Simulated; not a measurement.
# Quasiparticle gap of PtS2 (1T monolayer), part 2 of 2

How far does one-shot GW move the PBE gap of PtS2 (1T monolayer)?

PBE, then G0W0 on it, plane waves, PAW. Known limits of the many-body steps: finite bands, screening cutoff and k mesh; no spin-orbit coupling in G0W0; no spin polarisation.

So far. Step 3 (The PBE band structure): Over mesh and path the gap is 1.819 eV, from k = (0.150, 0.000, 0.000) to k = (0.250, 0.000, 0.000). The least direct gap found is 1.939 eV, at k = (0.200, 0.000, 0.000). On the 6×6×1 mesh alone the same run gives 2.081 eV, so that mesh misses an edge of PBE: 2.081 − 1.819 = +0.262 eV. The program's warnings for this run: xc potential rough in thin density.

### Step 4. One-shot GW

G0W0 replaces the xc potential by a self-energy built once from the orbitals of the start. Levels are corrected in the window of bands that the input names, at points of the mesh.

This step: G0W0 on PBE, plane waves, PAW; PAW set soft_1.

input.yaml

```yaml
crystal:
  lattice:
    - [3.5414836412, 0.0, 0.0]
    - [-1.7707418206, 3.0670148003, 0.0]
    - [0.0, 0.0, 28.2]
  atoms:
    - { symbol: Pt, position: [0.0, 0.0, 0.5] }
    - { symbol: S, position: [0.3333333333, 0.6666666667, 0.5440355586] }
    - { symbol: S, position: [0.6666666667, 0.3333333333, 0.4559644414] }
  periodic: [true, true, false]
kpoints:
  mp_grid: { grid: [6, 6, 1] }
hamiltonian:
  xc: pbe
  pseudopotentials: { kind: paw, paw: { folder: soft_1 } }
scf:
  occupations: { method: fixed }
  convergence: { dr2_threshold: 1.0e-10 }
gw:
  n_empty_bands: 451
  ecut_chi: 75.0
  qp_bands: [v2, c2]
  qp_kpoints: band_edges
  screening: { model: contour_deformation }
```

Run with:

```bash
> dft run input.yaml --threads 4 --pin off --max-ram 17510MiB --backend cpu --events-out ev --progress --plain --runs-dir out
```

Numbers of over 12 decimals in the logs are rounded to 6 here.

Log:

```text
[...]
Crystal: 3 atoms, lattice volume = 306.302 Å³
Basis set: ecut = 420 eV, 5945 PW (Γ)
Bands: 19, of which v1, the nominal top of the filled ones, is band 15 counted from 1 (14 counted from 0)
Symmetry: 12 space group operations
[...]
k-points: 7 of 36
[...]
SCF iter   1: F=—  HF=-14331.269527 eV  |F-HF|=—  |Δ(HF+E_count)|=         —  Δρ=4.34e-2  dr2=7.02e0  ethr=3.10e-3  ⟨swp⟩=7.4  Hψ=866  notcnv=0  defer=13
[...]
SCF iter  11: F=-14329.938232 eV  HF=-14329.938232 eV  |F-HF|=7.28e-12  |Δ(HF+E_count)|=  3.71e-10  Δρ=8.96e-8  dr2=4.47e-11  ethr=1.00e-12  ⟨swp⟩=16.6  Hψ=1248  notcnv=0
SCF 1 converged in 11 iterations: F = -14329.938232 eV  dr2 = 4.47e-11
[...]
G₀W₀ screening: q 1/7
[... further progress lines ...]
SCF converged after 11 iterations
Free energy (F): -14329.938232 eV
[...]
Internal energy: -14329.938232 eV  (E = F + TS)
E sigma→0 (E₀):  -14329.938232 eV
Fermi energy:    -6.361809 eV
[...]
--- Band table (eV; the first three rows and the last of 7) ---
  k-point 0: bands = [... 11 lower, -7.1736, -7.0592, -6.5914, -6.5914, -3.1066, -3.1066, -0.9152, -0.5577]
  k-point 1: bands = [... 11 lower, -8.0823, -6.6554, -6.5233, -6.3691, -4.2808, -3.4440, -0.2270, -0.0345]
  k-point 2: bands = [... 11 lower, -8.4689, -7.5309, -7.1639, -6.7909, -4.1524, -3.4843, -0.6169, 1.0073]
  k-point 6: bands = [... 11 lower, -8.8130, -8.6499, -7.0465, -7.0465, -4.1750, -4.1750, 0.5215, 2.6079]
--- G₀W₀: contour deformation, 7 samples at zero and on the imaginary axis and 1 off it, 36 q-points, 451 empty bands' worth ---
  eigenvalues of the whole cell's RPA ε∞ on this k-mesh (on a slab, of 1 + 4πα/V) = 1.1518, 3.4460, 3.4460; static W/v taken at q = 0 is 0.505474
  bands read: the sum over 466 bands ends inside a degenerate multiplet in 1 slot, whose members it reads at an even weight; the widest, k=0: bands 466 to 467 (counted from 1) at 1/2 each
  gw.qp_kpoints: band_edges: 6 of 7 stored k-points solved, in 1 pass; an edge of the gap read off the rows below is read off those points alone
    valence top: of the k-points left out ik 3 came nearest to being solved in a further pass, in band 15 (counted from 1, as in the quasiparticle table): it holds the edge there only if its correction is more favourable than any solved in that band by at least 1.365 eV; those differ by 0.074 eV
    conduction bottom: of the k-points left out ik 3 came nearest to being solved in a further pass, in band 16 (counted from 1, as in the quasiparticle table): it holds the edge there only if its correction is more favourable than any solved in that band by at least 0.813 eV; those differ by 0.061 eV
    ik  band        ε_KS         Σx   Σc(E_QP)       V_xc       Z   E_QP_lin       E_QP  E_QP is
     0    14     -6.5914   -18.2854     1.6020   -16.3569  0.7147    -6.9213    -6.9180  root
     0    15     -6.5914   -18.2854     1.6020   -16.3569  0.7147    -6.9213    -6.9180  root
     0    16     -3.1066   -16.8649    -3.2335   -20.8220  0.6950    -2.3502    -2.3830  root
     0    17     -3.1066   -16.8649    -3.2335   -20.8220  0.6950    -2.3502    -2.3830  root
     1    14     -6.5233   -20.3636     1.9993   -18.0281  0.7172    -6.8630    -6.8594  root
     1    15     -6.3691   -23.1560     2.6825   -20.0957  0.7146    -6.7515    -6.7468  root
     1    16     -4.2808   -16.2214    -2.7753   -19.6590  0.7282    -3.6044    -3.6185  root
     1    17     -3.4440   -16.3573    -3.2174   -20.3067  0.7044    -2.6866    -2.7119  root
     2    14     -7.1639   -22.7216     2.7253   -19.6272  0.7099    -7.5382    -7.5331  root
     2    15     -6.7909   -22.1953     2.7747   -19.0203  0.7038    -7.1972    -7.1911  root
     2    16     -4.1524   -16.7612    -2.9056   -20.3411  0.7225    -3.4625    -3.4781  root
     2    17     -3.4843   -16.3585    -3.2956   -20.3912  0.7026    -2.7215    -2.7472  root
     4    14     -6.8138   -24.6060     3.1615   -21.0582  0.7067    -7.2057    -7.2001  root
     4    15     -6.3618   -20.7628     2.2436   -18.1412  0.7134    -6.7444    -6.7398  root
     4    16     -4.2518   -15.3777    -2.9567   -19.0023  0.7246    -3.5690    -3.5839  root
     4    17     -4.1371   -16.5749    -3.0447   -20.3238  0.7220    -3.4155    -3.4328  root
     5    14     -7.6211   -22.7148     3.2177   -19.0917  0.6867    -8.0351    -8.0266  root
     5    15     -6.7930   -23.4598     2.8950   -20.1803  0.7086    -7.1829    -7.1776  root
     5    16     -4.1828   -15.9901    -2.9498   -19.6141  0.7216    -3.4929    -3.5086  root
     5    17     -3.6557   -17.1427    -3.3831   -21.2638  0.7067    -2.8936    -2.9178  root
     6    14     -7.0465   -25.6496     3.4836   -21.7720  0.7029    -7.4466    -7.4405  root
     6    15     -7.0465   -25.6496     3.4836   -21.7720  0.7029    -7.4466    -7.4405  root
     6    16     -4.1750   -16.2100    -3.1321   -20.0417  0.7195    -3.4579    -3.4754  root
     6    17     -4.1750   -16.2100    -3.1321   -20.0417  0.7195    -3.4579    -3.4754  root
```

The job ended after 1.9 min (4 threads of Arm Neoverse V1, shared host; peak memory 2.5 GiB).

This step gave:

- bands summed: 466
- plane waves in the screening matrix: 477
- q-points in the mesh: 36
- G0W0 gap over the corrected points: 3.121 eV
- k of the valence top: 0.1667, 0.1667, 0
- k of the conduction bottom: 0, 0.1667, 0
- starting gap on the mesh: 2.081 eV
- Z at the valence top: 0.7134
- Z at the conduction bottom: 0.7282
- least direct G0W0 gap over the corrected points: 3.128 eV

Over 6 of 7 irreducible mesh points the G0W0 gap is 3.121 eV, from k = (0.167, 0.167, 0.000) to k = (0.000, 0.167, 0.000). The PBE gap of this run on the mesh is 2.081 eV. The two states that bound the G0W0 gap lie that far apart at the start, so the correction of the gap is 3.121 − 2.081 = +1.040 eV.

Labels follow the order of the start: v1 is the top filled band, c1 the lowest empty one; levels that stay degenerate share a row, the window can cut a multiplet, doubted levels are not marked in this list, bands outside the window were not corrected, and the list may be a part of the corrected levels. Levels before and after the correction, in eV, zero at the valence-band top of each column:

|  | conduction bottom | valence top |
| --- | --- | --- |
| Kohn-Sham | 2.08 | 0.00 |
| G0W0 | 3.12 | 0.00 |

|  | level | occupation | energy (eV) |
| --- | --- | --- | --- |
| Kohn-Sham | (0 0.167 0) v2 | 2 | -0.161 |
| Kohn-Sham | (0 0.167 0) v1 | 2 | -0.007 |
| Kohn-Sham | (0 0.167 0) c1 | 0 | 2.081 |
| Kohn-Sham | (0 0.167 0) c2 | 0 | 2.918 |
| Kohn-Sham | (0.167 0.167 0) v2 | 2 | -0.452 |
| Kohn-Sham | (0.167 0.167 0) v1 | 2 | 0.000 |
| Kohn-Sham | (0.167 0.167 0) c1 | 0 | 2.110 |
| Kohn-Sham | (0.167 0.167 0) c2 | 0 | 2.225 |
| G0W0 | (0 0.167 0) v2 | 2 | -0.120 |
| G0W0 | (0 0.167 0) v1 | 2 | -0.007 |
| G0W0 | (0 0.167 0) c1 | 0 | 3.121 |
| G0W0 | (0 0.167 0) c2 | 0 | 4.028 |
| G0W0 | (0.167 0.167 0) v2 | 2 | -0.460 |
| G0W0 | (0.167 0.167 0) v1 | 2 | 0.000 |
| G0W0 | (0.167 0.167 0) c1 | 0 | 3.156 |
| G0W0 | (0.167 0.167 0) c2 | 0 | 3.307 |

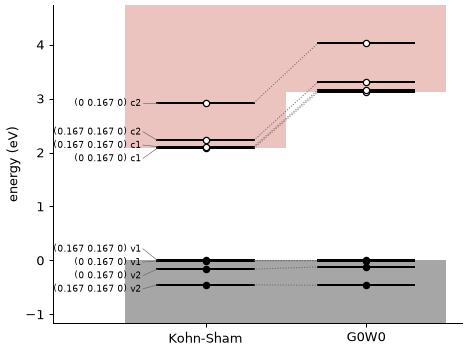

Levels before and after the correction. Shaded: valence and conduction bands. Filled marks are occupied levels, open marks empty ones.

The parts of the quasiparticle energy for the two states that bound the G0W0 gap, in eV on the run's own scale (QP = start + Σx + Σc − Vxc, with Σc at the quasiparticle energy):

| edge | k | band | start | Σx | Σc | Vxc | Z | QP |
| --- | --- | --- | --- | --- | --- | --- | --- | --- |
| valence top | (0.167, 0.167, 0.000) | 15 | −6.362 | −20.763 | 2.244 | −18.141 | 0.713 | −6.740 |
| conduction bottom | (0.000, 0.167, 0.000) | 16 | −4.281 | −16.221 | −2.775 | −19.659 | 0.728 | −3.619 |

### Step 5. Spin-orbit coupling in PBE

This run has two-component orbitals with spin-orbit coupling.

This step: DFT, PBE with spin-orbit coupling, plane waves, PAW; PAW set soft_1.

input.yaml

```yaml
crystal:
  lattice:
    - [3.5414836412, 0.0, 0.0]
    - [-1.7707418206, 3.0670148003, 0.0]
    - [0.0, 0.0, 28.2]
  atoms:
    - { symbol: Pt, position: [0.0, 0.0, 0.5] }
    - { symbol: S, position: [0.3333333333, 0.6666666667, 0.5440355586] }
    - { symbol: S, position: [0.6666666667, 0.3333333333, 0.4559644414] }
  periodic: [true, true, false]
kpoints:
  mp_grid: { grid: [6, 6, 1] }
  band_path:
    path:
      - [0.0, 0.0, 0.0]
      - [0.5, 0.0, 0.0]
      - [0.3333333333, 0.3333333333, 0.0]
      - [0.15, 0.0, 0.0]
      - [0.25, 0.0, 0.0]
      - [0.2, 0.0, 0.0]
    npoints: 1
hamiltonian:
  xc: pbe
  pseudopotentials: { kind: paw_fr, paw: { folder: soft_1 } }
scf:
  occupations: { method: fixed }
  n_extra_bands: 10
magnetization:
  noncollinear: true
  spin_orbit: true
output:
  eigenvalues: true
  forces: true
  stress: true
```

Log:

```text
[...]
non-collinear run that drives no moment, with spin-orbit: no starting moment large enough to seed its density (crystal.atoms[].spin), no starting occupations that ask for one, no magnetisation constraint and no magnetic field, so the semilocal B_xc is pinned to zero
Crystal: 3 atoms, lattice volume = 306.302 Å³
Basis set: ecut = 420 eV, 5945 PW (Γ), exchange–correlation on 48×48×384 points (8 copies of the dense FFT grid, shifted against one another)
Bands: 40, of which v1, the nominal top of the filled ones, is band 30 counted from 1 (29 counted from 0)
Symmetry: 12 space group operations + 12 with time reversal
[...]
k-points: 7 of 36
Projection manifold: j_resolved (fully-relativistic pseudo-atomic orbitals)
[...]
SCF iter   1: F=—  HF=-14366.114445 eV  |F-HF|=—  |Δ(HF+E_count)|=         —  Δρ=4.46e-2  dr2=7.70e0  dr2_m=0.00e0 (ungated)  ethr=3.10e-3  |M|=0.00e0 ∫|m|=0.00e0 μB  |m|>n=0.0e0 m-floor=0.0e0 τ_xc=0.0e0  β_m=0.30  ⟨swp⟩=7.6  Hψ=798  notcnv=0  defer=42
[...]
SCF iter   8: F=-14364.640617 eV  HF=-14364.640617 eV  |F-HF|=1.05e-8  |Δ(HF+E_count)|=   1.40e-7  Δρ=4.74e-6  dr2=4.64e-8  dr2_m=0.00e0 (ungated)  ethr=3.33e-10  |M|=0.00e0 ∫|m|=0.00e0 μB  |m|>n=0.0e0 m-floor=0.0e0 τ_xc=0.0e0  ⟨swp⟩=34.6  Hψ=1851  notcnv=0
SCF 1 converged in 8 iterations: F = -14364.640617 eV  dr2 = 4.64e-8
[...]
SCF converged after 8 iterations
Magnetization: |M| = 0.0000 μB,  M = (+0.0000, +0.0000, +0.0000) μB
Absolute magnetization: 0.0000 μB (∫|m|)
  site 0: m = (+0.0000, +0.0000, +0.0000) μB, |m| = 0.0000 μB  (R = 0.99 Å)
  site 1: m = (+0.0000, +0.0000, +0.0000) μB, |m| = 0.0000 μB  (R = 0.99 Å)
  site 2: m = (+0.0000, +0.0000, +0.0000) μB, |m| = 0.0000 μB  (R = 0.99 Å)
Free energy (F): -14364.640617 eV
[...]
Internal energy: -14364.640617 eV  (E = F + TS)
E sigma→0 (E₀):  -14364.640617 eV
Fermi energy:    -6.288492 eV
[...]
--- Forces (eV/Å), atoms counted from 1 ---
  atom   1  Pt    -0.00000000     0.00000000     0.00000000
  atom   2  S     -0.00000000    -0.00000000     0.08879710
  atom   3  S      0.00000000     0.00000000    -0.08879710
  max |Σ_I F_I| component: 1.73e-18 eV/Å
--- 2D stress c σ (N/m, compression-positive) ---
        1.307137      -0.000000       0.000000
        0.000000       1.307137       0.000000
        0.000000       0.000000       0.000000
  P = ½ c Tr σ = 1.3071 N/m
--- Band table (eV; the first three rows and the last of 7) ---
  k-point 0: bands = [... 26 lower, -6.7191, -6.7191, -6.5061, -6.5061, -3.2299, -3.2299, -2.9748, -2.9748, ... 6 higher]
  k-point 1: bands = [... 26 lower, -6.5729, -6.5729, -6.2885, -6.2885, -4.2698, -4.2698, -3.4267, -3.4267, ... 6 higher]
  k-point 2: bands = [... 26 lower, -7.1582, -7.1582, -6.6969, -6.6969, -4.1309, -4.1309, -3.4677, -3.4677, ... 6 higher]
  k-point 6: bands = [... 26 lower, -7.1366, -7.1366, -6.9387, -6.9387, -4.1938, -4.1938, -4.1022, -4.1022, ... 6 higher]
  ° read free of the cell's end (the report's vacuum.weakly_bound_levels)
```

Run time: 9.5 s. Hardware: 4 threads; peak memory 1.1 GiB; 36 s of CPU time.

Numbers from this step:

```yaml
gap: 1.779 eV
valence_top_at: k = (0.150, 0.000, 0.000)
conduction_bottom_at: k = (0.250, 0.000, 0.000)
least_direct_gap: 1.860 eV
cell_height: 28.20 Å
thickness_between_outer_atoms: 2.484 Å
ionisation_potential_top_face: 6.288 eV
electron_affinity_top_face: 4.509 eV
```

Over mesh and listed points the gap is 1.779 eV, from k = (0.150, 0.000, 0.000) to k = (0.250, 0.000, 0.000). The least direct gap found is 1.860 eV, at k = (0.200, 0.000, 0.000). On the 6×6×1 mesh alone the same run gives 2.019 eV, so that mesh misses an edge of PBE+SOC: 2.019 − 1.779 = +0.240 eV. PBE+SOC against PBE: 1.779 − 1.819 = −0.040 eV, with the same mesh, set of files (read in its fully relativistic form for the spin-orbit run) and cutoff, and both edges at the same k points. The spin-orbit run sees mesh and listed points alone, so its gap is an upper bound: the coupling can move an edge off these points, and the change over the zone, its sign included where it is small, is not known.

### Step 6. The runs together

Each gap is the least one over the points named; times are wall times on shared hosts, not benchmarks. A G0W0 time includes the run's own self-consistent start. Runs with listed points see these and the mesh alone, so an edge that moves elsewhere is missed. Rows marked * are further runs, not shown as steps, whose inputs differ from the G0W0 step on the same start in the columns given; solver thresholds can differ too.

| level | mesh | files, cutoff | bands summed, screening | points | gap (eV) | valence top | conduction bottom | least direct gap (eV) | time |
| --- | --- | --- | --- | --- | --- | --- | --- | --- | --- |
| PBE | 6×6×1 | soft_1 PAW, 420 eV | - | mesh and path | 1.819 | (0.150, 0.000, 0.000) | (0.250, 0.000, 0.000) | 1.939 | 2.3 s |
| PBE+SOC | 6×6×1 | soft_1 PAW, 420 eV | - | mesh and listed points | 1.779 | (0.150, 0.000, 0.000) | (0.250, 0.000, 0.000) | 1.860 | 9.5 s |
| G0W0@PBE* | 6×6×1 | soft_1 PAW, 420 eV | 197, 41 eV | 6 of 7 irreducible mesh points | 3.081 | (0.167, 0.167, 0.000) | (0.000, 0.167, 0.000) | 3.105 | 25 s |
| G0W0@PBE | 6×6×1 | soft_1 PAW, 420 eV | 466, 75 eV | 6 of 7 irreducible mesh points | 3.121 | (0.167, 0.167, 0.000) | (0.000, 0.167, 0.000) | 3.128 | 1.9 min |

### Step 7. Outcome

```yaml
pbe_gap_over_mesh_and_path: 1.819 eV, from k = (0.150, 0.000, 0.000) to k = (0.250, 0.000, 0.000)
g0w0_pbe_gap_over_6_of_7_irreducible_mesh_points: 3.121 eV, from k = (0.167, 0.167, 0.000) to k = (0.000, 0.167, 0.000)
pbe_soc_gap_over_mesh_and_listed_points: 1.779 eV
gw_settings: 6×6×1 mesh, 451 empty bands, screening to 75 eV, PAW set soft_1 files
known_limits: finite bands, screening cutoff and k mesh; no spin-orbit coupling in G0W0; no spin polarisation
```

**Reading.** Over 6 of 7 irreducible mesh points the G0W0 gap is 3.121 eV, from k = (0.167, 0.167, 0.000) to k = (0.000, 0.167, 0.000). The PBE gap of this run on the mesh is 2.081 eV. The two states that bound the G0W0 gap lie that far apart at the start, so the correction of the gap is 3.121 − 2.081 = +1.040 eV. The valence state moves by −6.740 − (−6.362) = −0.378 eV and the conduction state by −3.619 − (−4.281) = +0.662 eV, on the run's own scale; with 197 bands the edge states move by −0.096 and +0.904 eV, so the split between the edges depends on the bands and cutoff. Over mesh and path, PBE puts the valence top at k = (0.150, 0.000, 0.000) and conduction bottom at k = (0.250, 0.000, 0.000), where no G0W0 correction was computed. The G0W0 gap over the whole zone is therefore not known from this run; at its settings it can only be equal to or under the 3.121 eV found, and no correction is carried over from another point. For the start itself the gap is 1.819 eV over mesh and path and 2.081 eV on the mesh of the G0W0 run. From 197 bands and 41 eV to 466 bands and 75 eV the gap moves by 3.121 − 3.081 = +0.040 eV; bands and screening cutoff rise together, so their parts are not told apart. Two runs can't test a law of convergence, so the limit is not known. PBE+SOC against PBE: 1.779 − 1.819 = −0.040 eV, with the same mesh, set of files (read in its fully relativistic form for the spin-orbit run) and cutoff, and both edges at the same k points. The spin-orbit run sees mesh and listed points alone, so its gap is an upper bound: the coupling can move an edge off these points, and the change over the zone, its sign included where it is small, is not known. What spin-orbit coupling does to the G0W0 levels was not computed, so no sum with the G0W0 gap is formed. The G0W0 runs are scalar-relativistic. The runs have no spin polarisation, and the cell holds Pt; whether a magnetic state lies lower is not shown here. Where d states form a band edge, one-shot GW is known to depend on its start; the orbital character of the edges was not analysed here. No pair of G0W0 runs that differ in the mesh alone is shown (6×6×1 is a supercell whose nearest images lie 21 Å apart), so the error from the mesh is not known here. G0W0 is shown with one set of atomic data (soft_1 PAW), so the error from the files is not known here.

[Paths, hosts, dates, memory and timing lines, banners, echoed tables and standing remarks are left out of the program output.]

[Logs are printed without paths, hosts, clocks, repeated set-up lines and the standing remarks that a program may print on its own settings, such as how far it seeks lower states.]

[Runs of the session that timed out or met a known fault of the program may be left out.]

[Cells called generated may have been cut or substituted from an entry of the Crystallography Open Database or the Materials Project.]

[Hosts, paths, dates, database ids (printed as entryN), source tags and the programs' standing remarks are cut or masked in the printed files.]
